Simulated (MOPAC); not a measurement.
# MNDO run of ZnSi2NH5 (SMILES [ZnH][SiH]1N[SiH2]1)

What is the vertical ionisation energy of ZnSi2NH5 at MNDO? 

The results are computed with MOPAC 23.2.5.

10 further runs of the same task are left out: 10 set aside as unsound or not needed.

### Step 1. The structure to begin with

The species is ZnSi2NH5 (9 atoms), meant as a singlet with charge 0. SMILES: `[ZnH][SiH]1N[SiH2]1`. Geometry: optimised at MNDO.

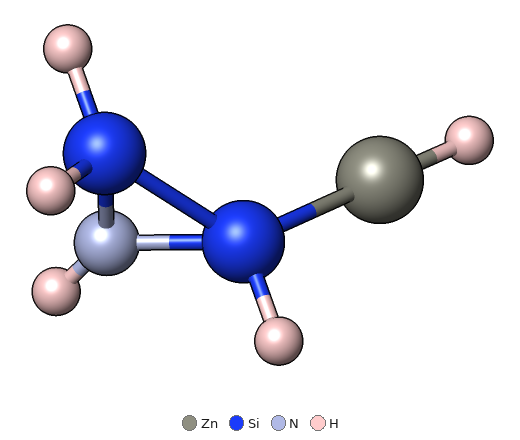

Viewed from a chosen angle; zinc grey, silicon blue, nitrogen light blue, hydrogen pink.

### Step 2. Vibrational wavenumbers at MNDO

The input, job.mop:

```
force thermo(200,600,200) singlet mndo aux(precision=6) threads=1
frequencies of H5NSi2Zn
[ZnH][SiH]1N[SiH2]1
Zn    -0.058851 +1     2.289136 +1    -1.281267 +1
Si     0.565470 +1     0.527893 +1     0.077130 +1
N      0.379993 +1    -1.110435 +1    -0.332119 +1
Si    -0.642094 +1    -1.048787 +1     1.021637 +1
H     -0.451668 +1     3.438453 +1    -2.057010 +1
H      1.835863 +1     0.811004 +1     0.564627 +1
H      0.875724 +1    -1.776657 +1    -0.848764 +1
H     -1.966577 +1    -1.346145 +1     0.760458 +1
H     -0.214629 +1    -1.772488 +1     2.118910 +1
```

Started as:

```console
$ mopac job.mop
```

job.out, shortened:

```text
MOPAC v23.2.5
MNDO CALCULATION RESULTS
[...]
           Empirical Formula: H5 N Zn Si2  =     9 atoms
      MOLECULAR POINT GROUP   :   C1
[...]
 DIPOLE           X         Y         Z       TOTAL
 POINT-CHG.     0.556    -2.149    -1.971     2.969
 HYBRID         0.218     1.563     1.654     2.286
 SUM            0.774    -0.586    -0.318     1.022
          GRADIENT NORM =   0.00814
[...]
          ZERO POINT ENERGY      30.620 KCAL/MOL
[...]
 FREQUENCY            83.45         Si2 -- Si4         +26.4% (434.4%)      0.0%
[...]
 FREQUENCY           138.47         N 3 -- Si4         +23.9% (258.7%)      0.7%
[...]
 FREQUENCY          2303.22         Si2 -- H 6         +98.6% ( 99.5%)    100.0%
[...]
 FREQUENCY          2331.32         Si4 -- H 8         +54.5% ( 74.7%)     98.8%
[...]
 FREQUENCY          2354.17         Si4 -- H 9         +54.2% ( 73.0%)     98.4%
[...]
 FREQUENCY          3738.24         N 3 -- H 7         +98.5% (100.0%)    100.0%
[...]
   TEMP. (K)   PARTITION FUNCTION   H.O.F.    ENTHALPY  HEAT CAPACITY ENTROPY
                                   KCAL/MOL   CAL/MOLE    CAL/K/MOL  CAL/K/MOL
 298.00  VIB.     0.3370D+02                  2803.2145    18.7328    16.3969
         ROT.     0.2442D+06                   888.2803     2.9808    27.6335
         INT.     0.8230D+07                  3691.4948    21.7137    44.0304
         TRA.     0.1612D+28                  1480.4672     4.9680    40.7314
         TOT.                       80.048    5171.9620    26.6817    84.7618
 200.00  VIB.     0.7220D+01                  1217.3539    13.3586    10.0151
         ROT.     0.1343D+06                   596.1613     2.9808    26.4448
[...]
           FORCE CONSTANT IN CARTESIAN COORDINATES (Millidynes/A)
    ATOM   CHEMICAL       X               Y               Z
   NUMBER   SYMBOL  FORCE CONSTANT  FORCE CONSTANT  FORCE CONSTANT
      1      Zn        3.165854        0.233728        0.198912
      2      Si        3.688372        4.727989        2.706327
      3       N        3.364233        7.264757        7.833959
      4      Si        4.460303        2.998396        6.447093
      5       H        2.008352        0.054630        0.045301
      6       H        0.516589        1.527740        1.516206
      7       H        1.203560        3.417328        3.844499
      8       H        0.407266        1.176743        2.135201
      9       H        2.849854        0.509384        0.368777
[...]
 * JOB ENDED NORMALLY *
[...]
```

It took 0.2 s on 1 thread of Arm Neoverse N1, shared host.

### Step 3. The doublet cation: a single-point energy at MNDO

The input, run.mop:

```
MNDO DOUBLET CHARGE=1 DISP 1SCF AUX(PRECISION=9) THREADS=1


Zn    -0.058851 +1     2.289136 +1    -1.281267 +1
Si     0.565470 +1     0.527893 +1     0.077130 +1
N      0.379993 +1    -1.110435 +1    -0.332119 +1
Si    -0.642094 +1    -1.048787 +1     1.021637 +1
H     -0.451668 +1     3.438453 +1    -2.057010 +1
H      1.835863 +1     0.811004 +1     0.564627 +1
H      0.875724 +1    -1.776657 +1    -0.848764 +1
H     -1.966577 +1    -1.346145 +1     0.760458 +1
H     -0.214629 +1    -1.772488 +1     2.118910 +1
```

Started as:

```console
$ mopac run.mop
```

run.out, shortened:

```text
MOPAC v23.2.5
MNDO CALCULATION RESULTS
[...]
           Empirical Formula: H5 N Zn Si2  =     9 atoms
      MOLECULAR POINT GROUP   :   C1
[...]
     SCF FIELD WAS ACHIEVED
[...]
                              SUM =        250.07263 KCAL/MOL = FINAL HEAT OF FORMATION
          TOTAL ENERGY            =       -473.76074 EV
          ELECTRONIC ENERGY       =      -1395.65116 EV
          CORE-CORE REPULSION     =        921.89043 EV
          COSMO AREA              =        135.57 SQUARE ANGSTROMS
          COSMO VOLUME            =        125.40 CUBIC ANGSTROMS
          IONIZATION POTENTIAL    =         13.859549 EV
          ALPHA SOMO LUMO (EV)    =        -13.860 -5.571
          BETA  SOMO LUMO (EV)    =        -14.494 -6.998
          NO. OF ALPHA ELECTRONS  =         10
          NO. OF BETA  ELECTRONS  =          9
          MOLECULAR WEIGHT        =        140.5972         POINT GROUP:  C1
[...]
              NET ATOMIC CHARGES AND DIPOLE CONTRIBUTIONS
  ATOM NO.   TYPE          CHARGE      No. of ELECS.   s-Pop       p-Pop
    1         Zn           0.259616        1.7404     0.95137     0.78901
    2         Si           0.979164        3.0208     1.22923     1.79161
    3          N          -0.893493        5.8935     1.61274     4.28076
    4         Si           1.341341        2.6587     1.08557     1.57309
    5          H          -0.099838        1.0998     1.09984
    6          H          -0.275911        1.2759     1.27591
    7          H           0.218659        0.7813     0.78134
    8          H          -0.248589        1.2486     1.24859
    9          H          -0.280948        1.2809     1.28095
 DIPOLE           X         Y         Z       TOTAL
 POINT-CHG.    -1.820    -1.304     4.300     4.848
 HYBRID         1.961    -1.844    -0.814     2.812
 SUM            0.141    -3.148     3.486     4.699
[...]
                    (S**2)  =    0.855795
[...]
 * JOB ENDED NORMALLY *
[...]
```

Wall time 0.04 s (1 thread of Arm Neoverse N1, shared host).

### Step 4. Summary of results

Level: MNDO.

| quantity | value |
| --- | --- |
| run 2, MNDO: heat of formation | 80.0 kcal/mol |
| run 2, MNDO: lowest harmonic wavenumber | 83 cm⁻¹ |
| run 2, MNDO: highest harmonic wavenumber | 3738 cm⁻¹ |
| run 2, MNDO: zero-point energy | 128.1 kJ/mol |
| doublet cation: total energy | -17.41039 Eh |
| doublet cation: HOMO energy (over α and β) | -13.86 eV |
| doublet cation: LUMO energy (over α and β) | -7.00 eV |
| doublet cation: heat of formation | 250.1 kcal/mol |
| doublet cation: ⟨S²⟩ | 0.856 |
| vertical ionisation energy (to the doublet cation) | 7.373 eV |

In words: The vertical ionisation energy comes to 7.37 eV (711 kJ/mol). All 21 modes (run 2, MNDO) are real, so the shape is a minimum at this level. ⟨S²⟩ (doublet cation) is 0.86 where a pure doublet has 0.75: the reference is spin-contaminated.
